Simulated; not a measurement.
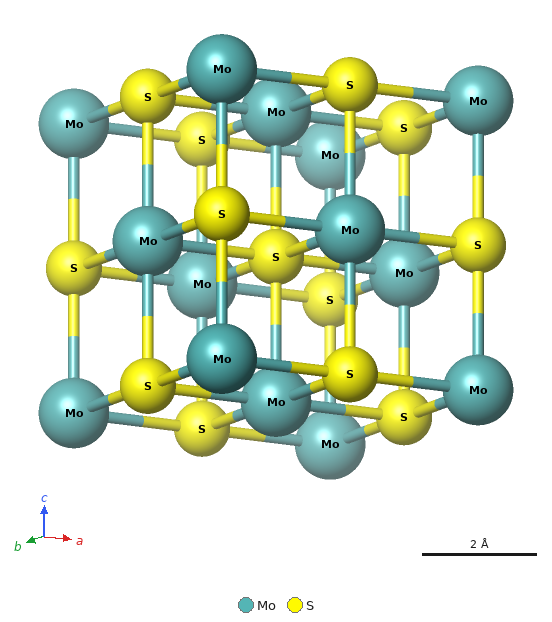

**Figure 1.** The structure (ball-and-stick view of the cell 4 times as large as that of the calculation, set on its symmetry axes, seen at an oblique angle). An atom can appear more than once, as a periodic image.

# Single-point calculation of MoS

- system: MoS (Fm-3m, 2 atoms in the cell)
- method: DFT r2SCAN+U, scalar-relativistic, plane waves, PAW, Ueff = 4.38 eV on Mo d

The structure was built on a prototype by a generator; it need not be a known phase. The run did not end well. It belongs to a series of runs on one base structure; here: volume fm: 0.86 V/V0.

## Input
```yaml
crystal:
  lattice:
    - [0.0, 2.5998923779, 2.5998923779]
    - [2.5998923779, 0.0, 2.5998923779]
    - [2.5998923779, 2.5998923779, 0.0]
  atoms:
    - { symbol: Mo, position: [0.0, 0.0, 0.0], spin: 2.0 }
    - { symbol: S, position: [0.5, 0.5, 0.5] }
basis:
  ecutwfc: 500
kpoints:
  mp_grid: { grid: [14, 14, 14] }
hamiltonian:
  xc: r2scan
  hubbard: { sites: [{ species: Mo, l: d, u_eff: 4.38 }] }
scf:
  occupations: { method: gaussian, width: 0.1 }
output:
  forces: true
  stress: true
  eigenvalues: true
  populations: true
magnetization:
  spin_polarized: true
```

Hardware: 1 thread of Intel Xeon @ 2.50GHz (Skylake/Cascade Lake), 189 GiB of memory available, shared host.

Launched with:
```bash
dft run input.yaml --threads 1 --pin off --max-ram 2560MiB --backend cpu --events-out ev --progress --plain --runs-dir out
```

## Log
```
Mo: projections on atomic orbitals take those of the free atom [Ar 3d10] 4s2 4p6 4d5 5s1, of charge +0.00 (hamiltonian.pseudopotentials.projection_atoms); the dataset's partial waves leave at most 6.0e-6 of an orbital's norm unspanned inside its sphere
S: projections on atomic orbitals take those of the free atom [Ne] 3s2 3p4, of charge +0.00 (hamiltonian.pseudopotentials.projection_atoms); the dataset's partial waves leave at most 1.6e-7 of an orbital's norm unspanned inside its sphere
Engine: dft, x86_64-unknown-linux-gnu
Pseudopotentials: kind: paw
Pseudopotential: Mo, paw, valence charge 14, recommended cutoff 500 eV (meta_gga), Mo.paw
Pseudopotential: S, paw, valence charge 6, recommended cutoff 500 eV (meta_gga), S.paw
Functional definition: r2SCAN
  parameter k0 = 0.174
  parameter k1 = 0.065
  parameter a1 = 4.9479
  exchange = r2scan_x(k0 = k0, k1 = k1, a1 = a1)
  correlation = r2scan_c
Crystal: 2 atoms, lattice volume = 35.148 Å³
Basis set: ecut = 500 eV, 893 PW (Γ), exchange–correlation on 108×108×108 points (64 copies of the dense FFT grid, shifted against one another)
Bands: 15, of which v1, the nominal top of the filled ones, is band 10 counted from 1 (9 counted from 0)
Symmetry: 48 space group operations
Space group: Fm-3m (ITA 225), of the structure as read, at distance tolerance 3.3e-5 Å
Magnetic group: BNS 225.116 (UNI 1618), of the structure as read, at distance tolerance 3.3e-5 Å
k-points: 104 of 2744
Non-local potential: Mo, projectors of the file, l = 0: 3, l = 1: 2, l = 2: 2, l = 3: 1
Non-local potential: S, projectors of the file, l = 0: 2, l = 1: 2, l = 2: 2
PAW form: soft (Blöchl's): semilocal exchange-correlation on the pseudo side does not see the compensation charge
PAW frozen core: Mo, regenerated for the run's functional (the file was generated under x = pbe(κ = 0.804, μ = 0.2195149727645171), c = pbe(β = 0.06672455060314922))
PAW frozen core: S, regenerated for the run's functional (the file was generated under x = pbe(κ = 0.804, μ = 0.2195149727645171), c = pbe(β = 0.06672455060314922))
PAW one-centre angular grid: Mo, 590 points (default); XC on 160 Gauss nodes
PAW one-centre angular grid: S, 302 points (default); XC on 160 Gauss nodes
Initial density: superposition of atomic densities (chi_scale 0.1, normalization cell)
Starting moments: Σ|m| = 2 μB on 1 of 2 sites
Initial wavefunctions: pseudopotential atomic-orbital guess
Functional: x = r2scan, c = r2scan; τ floored in thin density (d = 2e-4 eV/Å³)
SCF iter   1: F=—  HF=-5869.152061 eV  |F-HF|=—  |Δ(HF+E_count)|=         —  Δρ=4.73e-2 (↑4.25e-2 ↓4.73e-2)  dr2=1.84e0  dr2_τ=7.97e-2  dr2_m=3.71e-1  M=3.142 μB ∫|m|=3.143 μB  β_m=1.00  ethr=3.10e-3  ⟨swp⟩=5.1  Hψ=17433  notcnv=0
preconditioner: auto → Kerker (q_TF=auto, 2.484 Å⁻¹)  [metal: Δε(μ)=0.023 eV  Ē_g=10.017 eV  σ=0.100 eV  W_gap=0.13  n_scr=14 (ndim 8)  ℏωp=21.7 eV  f_vac=0.000  D(μ)=0.98/eV (n_scr^D=8)]
spin=Collinear: Kerker preconditioning applied to the charge; magnetization (m = ρ↑ − ρ↓) channel mixes plain (no charge-response kernel on spin).
SCF iter   2: F=—  HF=-5870.240867 eV  |F-HF|=—  |Δ(HF+E_count)|=    1.09e0  Δρ=2.71e-2 (↑1.71e-2 ↓2.71e-2)  dr2=8.07e-1  dr2_τ=7.34e-3  dr2_m=4.30e-2  M=3.539 μB ∫|m|=3.545 μB  β_m=1.00  ethr=3.10e-3  ⟨swp⟩=2.5  Hψ=7745  notcnv=0  defer=143  κ⁻¹=1.0e0(r=1)
SCF iter   3: F=—  HF=-5870.351112 eV  |F-HF|=—  |Δ(HF+E_count)|=   1.10e-1  Δρ=1.07e-2 (↑1.07e-2 ↓9.85e-3)  dr2=4.02e-2  dr2_τ=9.79e-3  dr2_m=2.06e-2  M=3.729 μB ∫|m|=3.751 μB  β_m=1.00  ethr=3.10e-3  ⟨swp⟩=2.8  Hψ=5911  notcnv=0  defer=143  κ⁻¹=1.4e-2(r=2)
SCF iter   4: F=—  HF=-5870.501372 eV  |F-HF|=—  |Δ(HF+E_count)|=   1.50e-1  Δρ=5.65e-3 (↑5.65e-3 ↓4.69e-3)  dr2=2.02e-2  dr2_τ=5.81e-4  dr2_m=2.46e-3  M=3.804 μB ∫|m|=3.842 μB  β_m=1.00  ethr=2.01e-4  ⟨swp⟩=2.6  Hψ=5684  notcnv=0  defer=143  κ⁻¹=3.1e-3(r=3)
SCF iter   5: F=—  HF=-5870.592958 eV  |F-HF|=—  |Δ(HF+E_count)|=   9.16e-2  Δρ=2.06e-3 (↑2.06e-3 ↓2.00e-3)  dr2=3.18e-3  dr2_τ=1.33e-4  dr2_m=6.33e-4  M=3.854 μB ∫|m|=3.902 μB  β_m=1.20  ethr=1.01e-4  ⟨swp⟩=2.2  Hψ=5534  notcnv=0  defer=143
Mixer restart at iter 5: flushing history
spin-set hold released at iteration 5 (site moments contracting): the magnetisation degrees of freedom join the quasi-Newton model from the next iteration; the mixer history was flushed
SCF iter   6: F=—  HF=-5870.646914 eV  |F-HF|=—  |Δ(HF+E_count)|=   5.40e-2  Δρ=1.77e-3 (↑1.77e-3 ↓1.62e-3)  dr2=3.03e-3  dr2_τ=6.94e-5  dr2_m=2.51e-4  M=3.888 μB ∫|m|=3.950 μB  β_m=1.20  ethr=1.59e-5  ⟨swp⟩=2.5  Hψ=4928  notcnv=0  defer=143  κ⁻¹=1.0e0(r=1)
SCF iter   7: F=—  HF=-5870.717823 eV  |F-HF|=—  |Δ(HF+E_count)|=   7.09e-2  Δρ=1.60e-3 (↑1.44e-3 ↓1.60e-3)  dr2=3.28e-3  dr2_τ=1.46e-5  dr2_m=1.29e-5  M=3.968 μB ∫|m|=4.064 μB  β_m=1.20  ethr=1.51e-5  ⟨swp⟩=2.1  Hψ=5787  notcnv=0  defer=143  κ⁻¹=5.5e-3(r=2)
SCF iter   8: F=—  HF=-5870.719434 eV  |F-HF|=—  |Δ(HF+E_count)|=   1.61e-3  Δρ=1.07e-3 (↑1.07e-3 ↓8.82e-4)  dr2=1.33e-3  dr2_τ=8.47e-6  dr2_m=2.29e-5  M=3.974 μB ∫|m|=4.069 μB  β_m=1.20  ethr=1.51e-5  ⟨swp⟩=1.2  Hψ=4026  notcnv=0  defer=143  κ⁻¹=3.5e-3(r=3)
SCF iter   9: F=—  HF=-5870.720116 eV  |F-HF|=—  |Δ(HF+E_count)|=   6.82e-4  Δρ=4.10e-4 (↑4.10e-4 ↓3.95e-4)  dr2=2.03e-4  dr2_τ=3.11e-6  dr2_m=2.36e-6  M=3.983 μB ∫|m|=4.084 μB  β_m=1.20  ethr=6.64e-6  ⟨swp⟩=2.2  Hψ=4714  notcnv=0  defer=143  κ⁻¹=1.9e-3(r=4)
SCF iter  10: F=—  HF=-5870.720139 eV  |F-HF|=—  |Δ(HF+E_count)|=   2.26e-5  Δρ=2.78e-4 (↑2.53e-4 ↓2.78e-4)  dr2=7.83e-5  dr2_τ=1.39e-6  dr2_m=2.06e-7  M=3.983 μB ∫|m|=4.086 μB  β_m=1.20  ethr=1.01e-6  ⟨swp⟩=1.9  Hψ=3878  notcnv=0  defer=143  κ⁻¹=2.8e-4(r=5)
SCF iter  11: F=—  HF=-5870.720182 eV  |F-HF|=—  |Δ(HF+E_count)|=   4.34e-5  Δρ=9.68e-5 (↑9.68e-5 ↓9.25e-5)  dr2=8.50e-6  dr2_τ=2.04e-7  dr2_m=6.80e-7  M=3.983 μB ∫|m|=4.086 μB  β_m=1.20  ethr=3.91e-7  ⟨swp⟩=2.3  Hψ=4760  notcnv=0  defer=143  κ⁻¹=1.0e-4(r=6)
SCF iter  12: F=—  HF=-5870.720191 eV  |F-HF|=—  |Δ(HF+E_count)|=   9.13e-6  Δρ=5.51e-5 (↑5.10e-5 ↓5.51e-5)  dr2=1.42e-6  dr2_τ=6.82e-8  dr2_m=2.66e-8  M=3.982 μB ∫|m|=4.085 μB  β_m=1.20  ethr=4.25e-8  ⟨swp⟩=2.4  Hψ=4994  notcnv=0  defer=143  κ⁻¹=7.4e-6(r=7)
SCF iter  13: F=—  HF=-5870.720193 eV  |F-HF|=—  |Δ(HF+E_count)|=   2.11e-6  Δρ=2.64e-5 (↑2.64e-5 ↓2.37e-5)  dr2=3.18e-7  dr2_τ=1.45e-8  dr2_m=1.02e-8  M=3.982 μB ∫|m|=4.085 μB  β_m=1.20  ethr=7.08e-9  ⟨swp⟩=2.3  Hψ=5048  notcnv=0  defer=143  κ⁻¹=3.4e-6(r=8)
SCF iter  14: F=-5870.720194 eV  HF=-5870.720194 eV  |F-HF|=3.02e-8  |Δ(HF+E_count)|=   5.19e-7  Δρ=6.56e-6 (↑6.42e-6 ↓6.56e-6)  dr2=3.43e-8  dr2_τ=7.26e-10  dr2_m=9.28e-10  M=3.982 μB ∫|m|=4.085 μB  ethr=5.00e-10  ⟨swp⟩=7.3  Hψ=15034  notcnv=0
SCF 1 converged in 14 iterations: F = -5870.720194 eV  dr2 = 3.43e-8
  greatest PAW one-centre occupation: 1.002 electrons in one spin orbital (limit 2), on the Mo atom at site 0 (counted from 0), in its partial waves of l = 1
Symmetry: 16 space group operations
k-points: 244 of 2744
Initial density: read from a saved state, or passed on in memory by an earlier SCF of this step, an earlier step, the calling program or the single point that the run made first
Starting moments: Σ|m| = 2 μB on 1 of 2 sites; this step starts from the density that it was given
SCF iter   1: F=—  HF=-5870.103862 eV  |F-HF|=—  |Δ(HF+E_count)|=         —  Δρ=3.05e-2 (↑3.05e-2 ↓2.29e-3)  dr2=1.96e-1  dr2_τ=9.04e-3  dr2_m=7.69e-2  M=3.848 μB ∫|m|=3.854 μB  ethr=5.00e-6  ⟨swp⟩=1.0  Hψ=62011  notcnv=0
preconditioner: auto → Kerker (q_TF=auto, 2.484 Å⁻¹)  [metal: Δε(μ)=0.016 eV  Ē_g=11.095 eV  σ=0.100 eV  W_gap=0.09  n_scr=14 (ndim 8)  ℏωp=21.7 eV  f_vac=0.000  D(μ)=0.45/eV (n_scr^D=0)]
spin=Collinear: Kerker preconditioning applied to the charge; magnetization (m = ρ↑ − ρ↓) channel mixes plain (no charge-response kernel on spin).
SCF iter   2: F=—  HF=-5870.721414 eV  |F-HF|=—  |Δ(HF+E_count)|=         —  Δρ=2.65e-3 (↑2.65e-3 ↓7.86e-4)  dr2=6.08e-3  dr2_τ=1.74e-4  dr2_m=3.34e-4  M=3.981 μB ∫|m|=4.082 μB  ethr=5.00e-6  ⟨swp⟩=1.0  Hψ=42551  notcnv=0
SCF iter   3: F=—  HF=-5870.720081 eV  |F-HF|=—  |Δ(HF+E_count)|=   1.33e-3  Δρ=3.18e-4 (↑3.18e-4 ↓1.18e-4)  dr2=1.62e-5  dr2_τ=1.58e-6  dr2_m=1.03e-5  M=3.981 μB ∫|m|=4.082 μB  ethr=5.00e-6  ⟨swp⟩=1.0  Hψ=17601  notcnv=0
SCF iter   4: F=—  HF=-5870.720194 eV  |F-HF|=—  |Δ(HF+E_count)|=   1.13e-4  Δρ=1.81e-5 (↑1.81e-5 ↓7.74e-6)  dr2=1.73e-7  dr2_τ=1.04e-8  dr2_m=1.96e-8  M=3.982 μB ∫|m|=4.085 μB  ethr=8.12e-8  ⟨swp⟩=1.0  Hψ=18577  notcnv=0
SCF iter   5: F=-5870.720194 eV  HF=-5870.720194 eV  |F-HF|=6.82e-11  |Δ(HF+E_count)|=   3.78e-8  Δρ=1.23e-6 (↑1.23e-6 ↓5.86e-7)  dr2=4.40e-10  dr2_τ=3.68e-11  dr2_m=1.66e-10  M=3.982 μB ∫|m|=4.085 μB  ethr=5.00e-10  ⟨swp⟩=1.0  Hψ=20342  notcnv=0
SCF iter   6: F=-5870.720194 eV  HF=-5870.720194 eV  |F-HF|=9.46e-11  |Δ(HF+E_count)|=  3.18e-11  Δρ=1.23e-6 (↑1.23e-6 ↓6.08e-7)  dr2=4.24e-10  dr2_τ=3.78e-11  dr2_m=1.76e-10  M=3.982 μB ∫|m|=4.085 μB  ethr=2.20e-12  ⟨swp⟩=1.0  Hψ=26460  notcnv=0
SCF 2 converged in 6 iterations: F = -5870.720194 eV  dr2 = 4.24e-10
SCF iter   1: F=—  HF=-5870.105996 eV  |F-HF|=—  |Δ(HF+E_count)|=         —  Δρ=3.15e-2 (↑3.15e-2 ↓3.43e-3)  dr2=2.13e-1  dr2_τ=1.01e-2  dr2_m=8.38e-2  M=3.782 μB ∫|m|=3.793 μB  ethr=5.00e-6  ⟨swp⟩=1.0  Hψ=62008  notcnv=0
preconditioner: auto → Kerker (q_TF=auto, 2.484 Å⁻¹)  [metal: Δε(μ)=0.008 eV  Ē_g=11.094 eV  σ=0.100 eV  W_gap=0.05  n_scr=14 (ndim 8)  ℏωp=21.7 eV  f_vac=0.000  D(μ)=0.52/eV (n_scr^D=0)]
spin=Collinear: Kerker preconditioning applied to the charge; magnetization (m = ρ↑ − ρ↓) channel mixes plain (no charge-response kernel on spin).
```

## What the run reported

- outcome: stopped at the time limit
- space group (tolerance 0.01 Å): Fm-3m (225)
- wall time: 5.3 min
- peak memory: 1.1 GiB

The run was cut off by its time limit, so the output is incomplete. The electronic state found may not be the lowest one.
